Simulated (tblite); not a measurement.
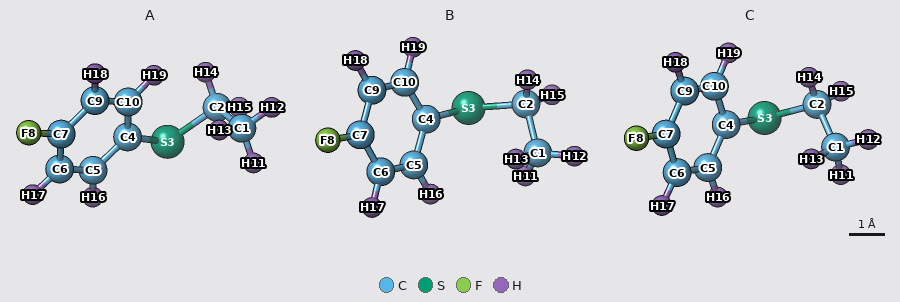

3 geometries from one relaxation of C8H9FS, in shuffled order. Style: ball-and-stick. Shown at a tilt.

Computed with GFN2-xTB geometry optimisation, gas phase (tblite 0.8.0). 

> Put them in the order of the run, from the start to the converged end.

B, C, A. They are steps 0, 87, 141, at +0.479 eV, +0.041 eV relative to the last. Over 141 geometry steps the energy falls by 0.479 eV. The largest move after the best rigid fit is that of H19, 1.51 Å. Largest moves by element: H 1.51 Å, S 0.99 Å, C 0.92 Å, F 0.22 Å. Some distances before and after: S3–C4 1.798 → 1.767 Å, C9–H18 1.107 → 1.079 Å, C1–H13 1.116 → 1.088 Å, C1–C2 1.540 → 1.516 Å. Bond angles that change, for instance: S3–C2–H15 112.9° → 103.5°, C1–C2–S3 105.7° → 112.3°, C2–S3–C4 111.4° → 104.9°. Groups turn about S3–C4 by about 70°.

Time and hardware: the GFN2-xTB geometry optimisation behind this (19 atoms in its input) took 0.94 s of wall time on one thread of Arm Neoverse V2, with a peak memory of 0.18 GiB. The host was shared, so the time is rough.
